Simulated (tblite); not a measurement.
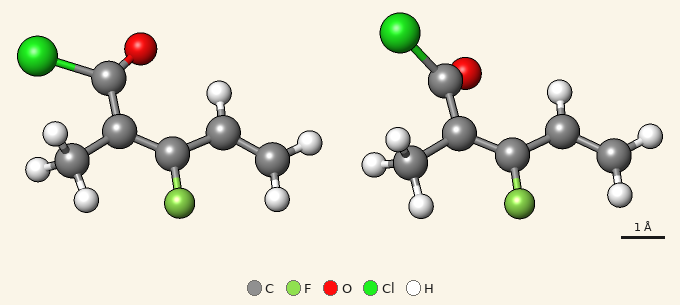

Two geometries of C6H6ClFO, drawn at one scale. One is the start of a relaxation, the other its converged end. The picture is a ball-and-stick view, seen at a tilt.

Method: tblite, GFN2-xTB geometry optimisation, gas phase. 

**Which of the two is the end point?**

The left one is the relaxed one. The energy falls by 6.13 kcal/mol in 93 geometry steps. The Cl atom moves most after the best rigid fit: 0.96 Å. By element the largest moves are Cl 0.96 Å, O 0.92 Å, H 0.28 Å, C 0.14 Å, F 0.04 Å. Some distances before and after: C–C 1.499 → 1.456 Å, C–O 1.230 → 1.194 Å, C–Cl 1.752 → 1.774 Å, C–C 1.354 → 1.333 Å. Bond angles that change, for instance: C–C–O 120.0° → 129.3°, O–C–Cl 123.4° → 117.6°, C–C–H 117.7° → 121.4°. Groups turn about C–C by about 45°.
